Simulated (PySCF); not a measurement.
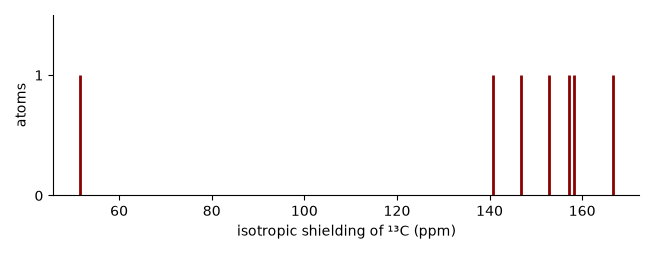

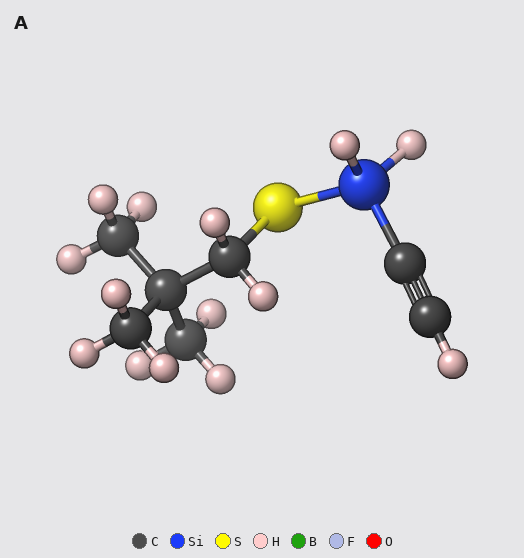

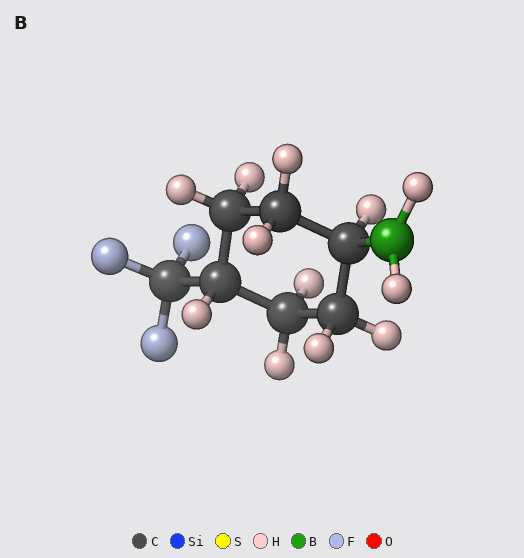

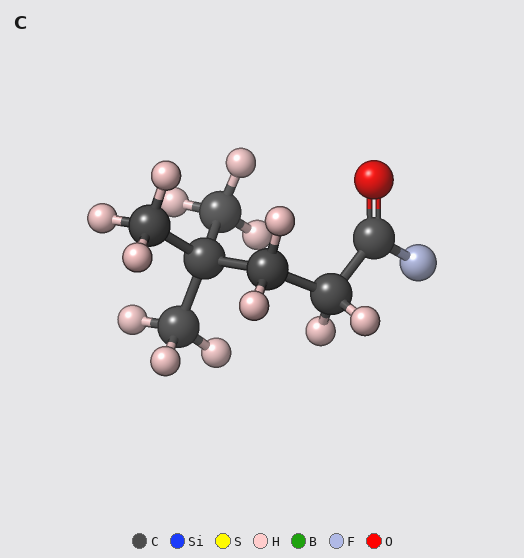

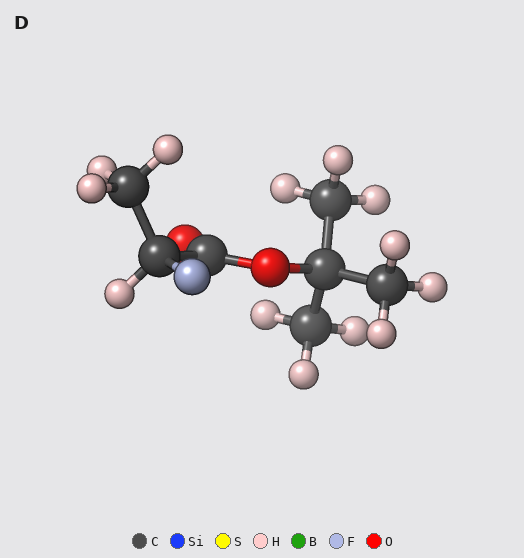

The sticks are computed shieldings of one of the molecules, for one fixed geometry (PBE0-D3(BJ)/def2-SVP) with near-equal lines merged to their mean. Low shielding means a high chemical shift. Method: GIAO PBE0/pcSseg-1 NMR shielding, non-relativistic, gas phase (PySCF 2.14.0).

Which molecule gives this pattern?

Answer. B, `B[C@H]1CC[C@H](C(F)(F)F)CC1`. Its 7 C atoms give lines at 51.5, 140.8, 146.8, 152.8, 157.1, 158.3, 166.6 ppm.

Timing: 4 timed runs behind this (PBE0/pcSseg-1 NMR shielding; inputs of 22 to 23 atoms) needed 33 to 57 s of wall time each, on one thread of Arm Neoverse V1 or Arm Neoverse V2. The hosts were shared with other jobs, which can slow a run.
